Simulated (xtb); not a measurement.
# Frequency calculation of C4GeN4

The run: frequency calculation of C4GeN4 (Ge(CN)4). Method and program: GFN1-xTB (xtb 6.7.1).

The geometry was optimised with GFN1-xTB.

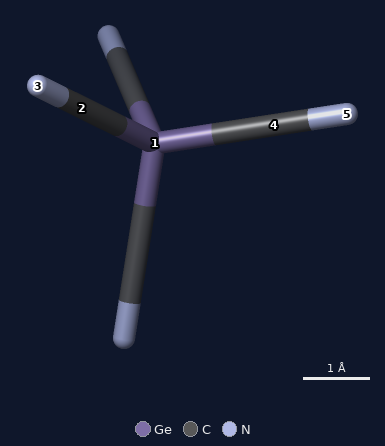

Fig. 1: The structure as given in the input (stick view, seen at a tilt; atoms are numbered from 1 in the order of the input). Sticks mark near contacts.

## Input (start.xyz)
```
9
C4GeN4
Ge     0.000807    -0.000007    -0.000179
C      0.001827    -0.014762     1.902966
N     -0.000264    -0.024331     3.054586
C      1.793947    -0.000302    -0.638030
N      2.878349    -0.000848    -1.025838
C     -0.892668     1.561905    -0.620114
N     -1.432415     2.507860    -0.994494
C     -0.901907    -1.546542    -0.644789
N     -1.447685    -2.482964    -1.034098
```

## File .CHRG
```
0
```

## File .UHF
```
0
```

## File detailed.inp
```
$hess
   sccacc=30
$end
```

Hardware: 1 thread of Intel Xeon (Sapphire Rapids), 16 GiB of memory available, shared host.

Command:
```bash
xtb --gfn 1 -I detailed.inp --hess -P 1 -- start.xyz > out.txt 2> xtb.err
```

## Output
```
* xtb version 6.7.1
   ID    Z sym.   atoms
    1   32 Ge     1
    2    6 C      2, 4, 6, 8
    3    7 N      3, 5, 7, 9

           -------------------------------------------------
          |                Calculation Setup                |
           -------------------------------------------------

          program call               : xtb --gfn 1 -I detailed.inp --hess -P 1 -- start.xyz
          coordinate file            : start.xyz
          omp threads                :                     1

           -------------------------------------------------
          |                 G F N 1 - x T B                 |
           -------------------------------------------------

      * Hamiltonian:
        H0-scaling (s, p, d)           1.850000    2.250000    2.000000
        zeta-weighting                 0.000000
      * Dispersion:
        s8                             2.400000
        a1                             0.630000
        a2                             5.000000
        s9                             0.000000
      * Repulsion:
        kExp                           1.500000
        rExp                           1.000000
      * Coulomb:
        alpha                          2.000000
        third order                    atomic
        anisotropic                    false
      * Halogen bond correction:
        rad-scale                      1.300000
        damping                        0.440000

          ...................................................
          :                      SETUP                      :
          :.................................................:
          :  # basis functions                  42          :
          :  # atomic orbitals                  41          :
          :  # shells                           19          :
          :  # electrons                        40          :
          :  # halogen bonds                     0          :
          :  max. iterations                   250          :
          :  Hamiltonian                  GFN1-xTB          :
          :  restarted?                      false          :
          :  GBSA solvation                  false          :
          :  PC potential                    false          :
          :  electronic temp.          300.0000000     K    :
          :  accuracy                    1.0000000          :
          :  -> integral cutoff          0.2500000E+02      :
          :  -> integral neglect         0.1000000E-07      :
          :  -> SCF convergence          0.1000000E-05 Eh   :
          :  -> wf. convergence          0.2000000E-04 e    :
          :  Broyden damping             0.4000000          :
          :  net charge                          0          :
          :  unpaired electrons                  0          :
          ...................................................

 iter      E             dE          RMSdq      gap      omega  full diag
   1    -22.9794532 -0.229795E+02  0.905E+00    5.06       0.0  T
   2    -22.8177815  0.161672E+00  0.578E+00    5.38       1.0  T
   3    -22.5076902  0.310091E+00  0.646E+00    4.79       1.0  T
   4    -23.1089443 -0.601254E+00  0.107E+00    5.30       1.0  T
   5    -23.1308384 -0.218940E-01  0.614E-01    5.27       1.0  T
   6    -23.1308876 -0.492469E-04  0.524E-01    5.27       1.0  T
   7    -23.1358249 -0.493728E-02  0.110E-02    5.25       3.0  T
   8    -23.1358075  0.173898E-04  0.319E-02    5.25       1.0  T
   9    -23.1358256 -0.180883E-04  0.798E-04    5.25      41.8  T
  10    -23.1358256 -0.122378E-07  0.587E-05    5.25     568.1  T
  11    -23.1358256 -0.423483E-11  0.372E-05    5.25     895.9  T

   *** convergence criteria satisfied after 11 iterations ***

         #    Occupation            Energy/Eh            Energy/eV
      -------------------------------------------------------------
         1        2.0000           -0.7854084             -21.3721
       ...           ...                  ...                  ...
        14        2.0000           -0.5425090             -14.7624
        15        2.0000           -0.5349090             -14.5556
        16        2.0000           -0.5349067             -14.5556
        17        2.0000           -0.5348945             -14.5552
        18        2.0000           -0.5018133             -13.6550
        19        2.0000           -0.5017878             -13.6543
        20        2.0000           -0.5017742             -13.6540 (HOMO)
        21                         -0.3089827              -8.4078 (LUMO)
        22                         -0.3089484              -8.4069
        23                         -0.3087940              -8.4027
        24                         -0.2968739              -8.0783
        25                         -0.2968546              -8.0778
       ...                                ...                  ...
        41                          1.1584604              31.5233
      -------------------------------------------------------------
                  HL-Gap            0.1927914 Eh            5.2461 eV
             Fermi-level           -0.4053785 Eh          -11.0309 eV

 SCC (total)                   0 d,  0 h,  0 min,  0.009 sec
 SCC setup                      ...        0 min,  0.000 sec (  0.794%)
 Dispersion                     ...        0 min,  0.000 sec (  0.364%)
 classical contributions        ...        0 min,  0.000 sec (  0.144%)
 integral evaluation            ...        0 min,  0.002 sec ( 24.347%)
 iterations                     ...        0 min,  0.003 sec ( 30.698%)
 molecular gradient             ...        0 min,  0.004 sec ( 42.309%)
 printout                       ...        0 min,  0.000 sec (  1.273%)

         :::::::::::::::::::::::::::::::::::::::::::::::::::::
         ::                     SUMMARY                     ::
         :::::::::::::::::::::::::::::::::::::::::::::::::::::
         :: total energy             -22.716439499425 Eh    ::
         :: gradient norm              0.000075728875 Eh/a0 ::
         :: HOMO-LUMO gap              5.246121875393 eV    ::
         ::.................................................::
         :: SCC energy               -23.135825593923 Eh    ::
         :: -> electrostatic           0.042516121239 Eh    ::
         :: repulsion energy           0.424145144155 Eh    ::
         :: dispersion energy         -0.004759049657 Eh    ::
         :: halogen bond corr.         0.000000000000 Eh    ::
         :: add. restraining           0.000000000000 Eh    ::
         :: total charge              -0.000000000000 e     ::
         :::::::::::::::::::::::::::::::::::::::::::::::::::::

           -------------------------------------------------
          |                Numerical Hessian                |
           -------------------------------------------------
step length          :   0.00500
SCC accuracy         :  30.00000
Hessian scale factor :   1.00000
frozen atoms in %    :   0.00000    0
RMS gradient         :   0.00008
estimated CPU  time      0.01 min

writing file <hessian>.

 projected vibrational frequencies (cm⁻¹)
eigval :       -0.00    -0.00    -0.00    -0.00     0.00     0.00
eigval :       69.21    69.29    81.25    81.27    81.30   229.79
eigval :      229.87   229.92   337.77   338.05   338.10   344.55
eigval :      344.70   444.54   516.35   516.49   516.53  2306.08
eigval :     2306.16  2306.17  2310.79
           -------------------------------------------------
          |                Property Printout                |
           -------------------------------------------------

    * Orbital Energies and Occupations

         #    Occupation            Energy/Eh            Energy/eV
      -------------------------------------------------------------
         1        2.0000           -0.7854084             -21.3721
       ...           ...                  ...                  ...
         8        2.0000           -0.5882336             -16.0067
         9        2.0000           -0.5451921             -14.8354
        10        2.0000           -0.5451737             -14.8349
        11        2.0000           -0.5446473             -14.8206
        12        2.0000           -0.5425481             -14.7635
        13        2.0000           -0.5425391             -14.7632
        14        2.0000           -0.5425090             -14.7624
        15        2.0000           -0.5349090             -14.5556
        16        2.0000           -0.5349067             -14.5556
        17        2.0000           -0.5348945             -14.5552
        18        2.0000           -0.5018132             -13.6550
        19        2.0000           -0.5017878             -13.6543
        20        2.0000           -0.5017741             -13.6540 (HOMO)
        21                         -0.3089826              -8.4078 (LUMO)
        22                         -0.3089482              -8.4069
        23                         -0.3087939              -8.4027
        24                         -0.2968737              -8.0783
        25                         -0.2968544              -8.0778
        26                         -0.2603167              -7.0836
        27                         -0.2603117              -7.0834
        28                         -0.2602920              -7.0829
        29                         -0.1425500              -3.8790
        30                         -0.1148253              -3.1246
        31                         -0.1146923              -3.1209
       ...                                ...                  ...
        41                          1.1584605              31.5233
      -------------------------------------------------------------
                  HL-Gap            0.1927915 Eh            5.2461 eV
             Fermi-level           -0.4053784 Eh          -11.0309 eV

  Mulliken/CM5 charges         n(s)   n(p)   n(d)
     1Ge    0.25027  0.21254   1.361  1.827  0.562
     2C     0.13969  0.27162   1.168  2.692  0.000
     3N    -0.20229 -0.32479   1.669  3.533  0.000
     4C     0.13974  0.27167   1.168  2.692  0.000
     5N    -0.20226 -0.32476   1.669  3.533  0.000
     6C     0.13969  0.27162   1.168  2.692  0.000
     7N    -0.20229 -0.32479   1.669  3.533  0.000
     8C     0.13972  0.27165   1.168  2.692  0.000
     9N    -0.20227 -0.32477   1.669  3.533  0.000

Wiberg/Mayer (AO) data.
largest (>0.10) Wiberg bond orders for each atom

 ---------------------------------------------------------------------------
     #   Z sym  total        # sym  WBO       # sym  WBO       # sym  WBO
 ---------------------------------------------------------------------------
     1  32 Ge   4.395 --     4 C    0.924     2 C    0.924     6 C    0.924
                             8 C    0.924     3 N    0.174     7 N    0.174
                             9 N    0.174     5 N    0.174
     2   6 C    3.890 --     3 N    2.846     1 Ge   0.924
     3   7 N    3.064 --     2 C    2.846     1 Ge   0.174
     4   6 C    3.890 --     5 N    2.846     1 Ge   0.924
     5   7 N    3.064 --     4 C    2.846     1 Ge   0.174
     6   6 C    3.890 --     7 N    2.846     1 Ge   0.924
     7   7 N    3.064 --     6 C    2.846     1 Ge   0.174
     8   6 C    3.890 --     9 N    2.846     1 Ge   0.924
     9   7 N    3.064 --     8 C    2.846     1 Ge   0.174
 ---------------------------------------------------------------------------

Topologies differ in total number of bonds
Writing topology from bond orders to xtbtopo.mol

 dipole moment from electron density (au)
     X       Y       Z
   0.0031  -0.0000  -0.0007  total (Debye):    0.008

           -------------------------------------------------
          |               Frequency Printout                |
           -------------------------------------------------
 projected vibrational frequencies (cm⁻¹)
eigval :       -0.00    -0.00    -0.00    -0.00     0.00     0.00
eigval :       69.21    69.29    81.25    81.27    81.30   229.79
Molecule has the following symmetry elements: 4*(C3) 3*(C2) 3*(S4) 6*(sigma)
It seems to be the Td point group
eigval :      229.87   229.92   337.77   338.05   338.10   344.55
eigval :      344.70   444.54   516.35   516.49   516.53  2306.08
eigval :     2306.16  2306.17  2310.79
 reduced masses (amu)
   1: 29.50   2: 30.90   3: 21.05   4: 22.07   5: 31.97   6: 17.71   7: 13.83   8: 13.83
   9: 25.66  10: 25.68  11: 25.66  12: 12.51  13: 12.51  14: 12.51  15: 15.87  16: 15.91
  17: 15.91  18: 12.19  19: 12.19  20: 13.16  21: 32.63  22: 32.64  23: 32.64  24: 12.90
  25: 12.90  26: 12.90  27: 12.86
 IR intensities (km·mol⁻¹)
   1:  0.01   2:  0.01   3:  0.01   4:  0.00   5:  0.00   6:  0.00   7:  0.00   8:  0.00
   9: 22.82  10: 22.35  11: 22.38  12:  0.00  13:  0.00  14:  0.00  15:  7.70  16:  7.66
  17:  7.84  18:  0.00  19:  0.00  20:  0.08  21: 65.94  22: 67.56  23: 66.32  24:  1.19
  25:  1.61  26:  1.62  27:  0.01
 Raman intensities (Ä⁴*amu⁻¹)
   1:  0.00   2:  0.00   3:  0.00   4:  0.00   5:  0.00   6:  0.00   7:  0.00   8:  0.00
   9:  0.00  10:  0.00  11:  0.00  12:  0.00  13:  0.00  14:  0.00  15:  0.00  16:  0.00
  17:  0.00  18:  0.00  19:  0.00  20:  0.00  21:  0.00  22:  0.00  23:  0.00  24:  0.00
  25:  0.00  26:  0.00  27:  0.00
 output can be read by thermo (or use thermo option).
 writing <g98.out> molden fake output.
 recommended (thermochemical) frequency scaling factor: 1.0
           -------------------------------------------------
          |             Thermodynamic Functions             |
           -------------------------------------------------

td  symmetry found (for desy threshold:  0.10E+00) used in thermo

          ...................................................
          :                      SETUP                      :
          :.................................................:
          :  # frequencies                          21      :
          :  # imaginary freq.                       0      :
          :  linear?                             false      :
          :  only rotor calc.                    false      :
          :  symmetry                               td      :
          :  rotational number                      12      :
          :  scaling factor                  1.0000000      :
          :  rotor cutoff                   50.0000000 cm⁻¹ :
          :  imag. cutoff                  -20.0000000 cm⁻¹ :
          :.................................................:

    mode    ω/cm⁻¹     T·S(HO)/kcal·mol⁻¹    T·S(FR)/kcal·mol⁻¹   T·S(vib)
   ------------------------------------------------------------------------
       1     69.21    -1.24500 ( 78.59%)    -0.96009 ( 21.41%)    -1.18400
       2     69.29    -1.24431 ( 78.67%)    -0.95974 ( 21.33%)    -1.18361
       3     81.25    -1.15099 ( 87.46%)    -0.91259 ( 12.54%)    -1.12109
       4     81.27    -1.15088 ( 87.47%)    -0.91254 ( 12.53%)    -1.12101
       5     81.30    -1.15063 ( 87.48%)    -0.91241 ( 12.52%)    -1.12082
       6    229.79    -0.56069 ( 99.78%)    -0.60469 (  0.22%)    -0.56079
       7    229.87    -0.56050 ( 99.78%)    -0.60458 (  0.22%)    -0.56060
       8    229.92    -0.56040 ( 99.78%)    -0.60453 (  0.22%)    -0.56050
   ------------------------------------------------------------------------

   temp. (K)  partition function   enthalpy   heat capacity  entropy
                                   cal/mol     cal/K/mol   cal/K/mol   J/K/mol
 298.15  VIB  0.518E+04             5154.879     27.422     33.579
         ROT  0.637E+05              888.752      2.981     24.965
         INT  0.330E+09             6043.631     30.403     58.544
         TR   0.227E+28             1481.254      4.968     41.396
         TOT                        7524.8848    35.3709    99.9399   418.1484

       T/K    H(0)-H(T)+PV         H(T)/Eh          T*S/Eh         G(T)/Eh
   ------------------------------------------------------------------------
    298.15    0.119917E-01    0.438818E-01    0.474847E-01   -0.360282E-02
   ------------------------------------------------------------------------

         :::::::::::::::::::::::::::::::::::::::::::::::::::::
         ::                  THERMODYNAMIC                  ::
         :::::::::::::::::::::::::::::::::::::::::::::::::::::
         :: total free energy         -22.720042323306 Eh   ::
         ::.................................................::
         :: total energy              -22.716439499443 Eh   ::
         :: zero point energy           0.031890167291 Eh   ::
         :: G(RRHO) w/o ZPVE           -0.035492991155 Eh   ::
         :: G(RRHO) contrib.           -0.003602823864 Eh   ::
         :::::::::::::::::::::::::::::::::::::::::::::::::::::

           -------------------------------------------------
          | TOTAL ENERGY              -22.716439499443 Eh   |
          | TOTAL ENTHALPY            -22.672557664880 Eh   |
          | TOTAL FREE ENERGY         -22.720042323306 Eh   |
          | GRADIENT NORM               0.000075713601 Eh/α |
          | HOMO-LUMO GAP               5.246123283923 eV   |
           -------------------------------------------------

------------------------------------------------------------------------
------------------------------------------------------------------------
 total:
 *  cpu-time:     0 d,  0 h,  0 min,  0.368 sec
 * ratio c/w:     1.000 speedup
 SCF:
 *  cpu-time:     0 d,  0 h,  0 min,  0.009 sec
 * ratio c/w:     1.000 speedup
 analytical hessian:
 *  cpu-time:     0 d,  0 h,  0 min,  0.353 sec
 * ratio c/w:     1.000 speedup
```

## File vibspectrum
```
$vibrational spectrum
#  mode     symmetry     wave number   IR intensity    selection rules
#                         cm**(-1)      (km*mol⁻¹)        IR
     1                      -0.00         0.00000          -
     2                      -0.00         0.00000          -
     3                      -0.00         0.00000          -
     4                      -0.00         0.00000          -
     5                       0.00         0.00000          -
     6                       0.00         0.00000          -
     7        a             69.21         0.00009         NO
     8        a             69.29         0.00002         NO
     9        a             81.25        22.82082         YES
    10        a             81.27        22.35124         YES
    11        a             81.30        22.37957         YES
    12        a            229.79         0.00006         NO
    13        a            229.87         0.00001         NO
    14        a            229.92         0.00001         NO
    15        a            337.77         7.69681         YES
    16        a            338.05         7.66082         YES
    17        a            338.10         7.83849         YES
    18        a            344.55         0.00058         NO
    19        a            344.70         0.00041         NO
    20        a            444.54         0.07848         YES
    21        a            516.35        65.93920         YES
    22        a            516.49        67.56128         YES
    23        a            516.53        66.32319         YES
    24        a           2306.08         1.18538         YES
    25        a           2306.16         1.61276         YES
    26        a           2306.17         1.61720         YES
    27        a           2310.79         0.01013         YES
$end
```

## Standard error
```
normal termination of xtb
```

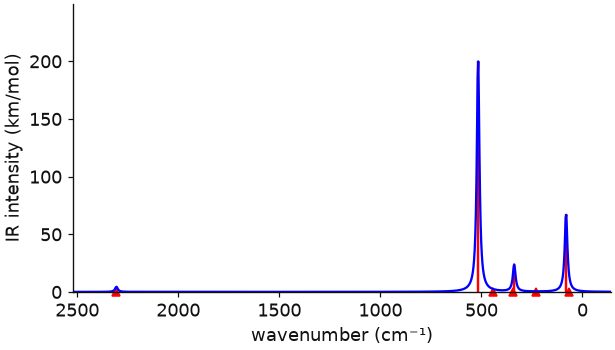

Fig. 2: Harmonic infrared spectrum, unscaled: sticks (degenerate modes added up, dark ones marked on the axis) with a Lorentzian envelope of 16 cm⁻¹ full width, scaled to the tallest stick. 21 modes from 69 to 2311 cm⁻¹, none imaginary. The strongest line is at 516 cm⁻¹ (200 km/mol).

## Key numbers

| quantity | value |
| --- | --- |
| outcome | converged |
| electrons treated | 40 |
| total energy | −22.716439 hartree |
| dispersion energy | −0.004759 hartree |
| basis functions | 42 |
| HOMO | −13.65 eV |
| LUMO | −8.41 eV |
| zero-point energy | 0.031890 hartree |
| dipole moment | 0.01 D |
| wavenumbers, lowest and highest | 69 and 2311 cm⁻¹ |
| peak memory | 0.073 GiB |

Settings noted for this run: method = gfn1-xtb; task = frequencies; x = {"hess_scc_accuracy": 30}; geo = {"prev": "A"}. These settings are looser than, or depart from, a standard set-up, so the numbers are not reference values for this system.
